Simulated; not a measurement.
# AlHS (singlet): inputs that go wrong at scale of all distances = 1.000

2 inputs are run for AlHS (singlet) as typed; the log has to tell whether the result can be used and what must change.

Program: an electronic-structure code, Gaussian basis. Level of theory: the settings change from run to run. These are calculated values, not measurements.

19 further runs of the same task are left out: 16 that didn't finish, 3 set aside as unsound or not needed. Runs told in other sessions of the task aren't counted.

**1. The geometry**

The geometry derives from a PBE0/def2-TZVP stationary point (not a proven minimum). All distances are scaled together.

3 atoms, charge 0, spin multiplicity 1.

Atoms are counted from 1 here; the program's logs count them from 0.

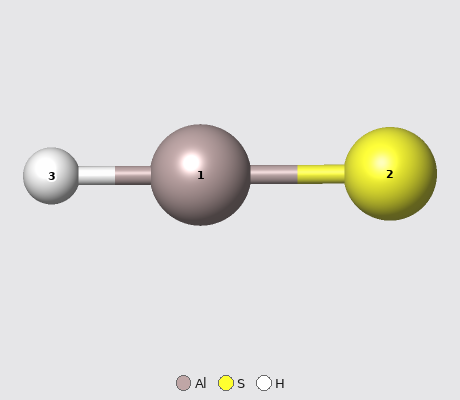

The geometry (aluminium light grey, sulfur yellow, hydrogen white); atoms are numbered from 1 in the order of the file.

**2. Attempt 1**

in.yaml

```yaml
crystal:
  periodic: [false, false, false]
  atoms:
    - {symbol: Al, position_ang: [0.000000, 0.000000, 0.143100]}
    - {symbol: S, position_ang: [0.000000, 0.000000, -1.855700]}
    - {symbol: H, position_ang: [0.000000, 0.000000, 1.712600]}
basis:
  gaussian: {orbitals: cc-pVDZ}
correlation: {active_space: {window: {electrons: 2, orbitals: 2}}}
accuracy: high
magnetization: {spin_polarized: true, initial_magnetization: 0}
```

Command:

```
$ dft run in.yaml --threads 1 --pin off --events-out ev --progress --plain --max-ram 2393MiB
```

The program printed:

```text
Error: invalid value for `correlation.active_space`: it starts from restricted Hartree–Fock orbitals; set hamiltonian.xc: hf without magnetization.spin_polarized
```

Wall time 0.03 s (1 thread of Intel Xeon at 2.60GHz, shared host).

Diagnosis: The run was refused. An active space is asked on unrestricted orbitals. Cure: drop spin_polarized: true.

**3. Attempt 2**

in.yaml

```yaml
crystal:
  periodic: [false, false, false]
  atoms:
    - {symbol: Al, position_ang: [0.000000, 0.000000, 0.143100]}
    - {symbol: S, position_ang: [0.000000, 0.000000, -1.855700]}
    - {symbol: H, position_ang: [0.000000, 0.000000, 1.712600]}
basis:
  gaussian: {orbitals: def2-SVP}
magnetization: {spin_polarized: false}
hamiltonian: {pseudopotentials: {relativity: none}}
correlation: {method: afqmc, electrons: outside_noble_gas}
accuracy: high
```

The command is unchanged.

The program printed:

```text
Error: YAML parse error: error: line 11 column 23: unknown variant `afqmc`, expected one of mp2, rpa, ccsd, ccsd_t, bccd, bccd_t, ccsdt, ccsdt_q, ccsdt_q_b, ccsdtq, fci, sc_nevpt2, fic_nevpt4_sd, fic_mrcisd_q, fic_mrcisd_q_relaxed
  --> <input>:11:23
   |
 9 | magnetization: {spin_polarized: false}
10 | hamiltonian: {pseudopotentials: {relativity: none}}
11 | correlation: {method: afqmc, electrons: outside_noble_gas}
   |                       ^ unknown variant `afqmc`, expected one of mp2, rpa, ccsd, ccsd_t, bccd, bccd_t, ccsdt, ccsdt_q, ccsdt_q_b, ccsdtq, fci, sc_nevpt2, fic_nevpt4_sd, fic_mrcisd_q, fic_mrcisd_q_relaxed
12 | accuracy: high
   |
```

Run time: 0.03 s. Hardware: 1 thread of Intel Xeon at 2.60GHz, shared host.

Diagnosis: The run was refused. The method's name isn't one that the program knows. Fix: name one from the list in the message.

**4. How the runs ended**

```csv
attempt,level,ended,cause,time
1,"CASSCF(2,2)/cc-pVDZ",refused,an active space is asked on unrestricted orbitals,0.03 s
2,'afqmc'/def2-SVP,refused,the method's name isn't one that the program knows,0.03 s
```

2 refused.
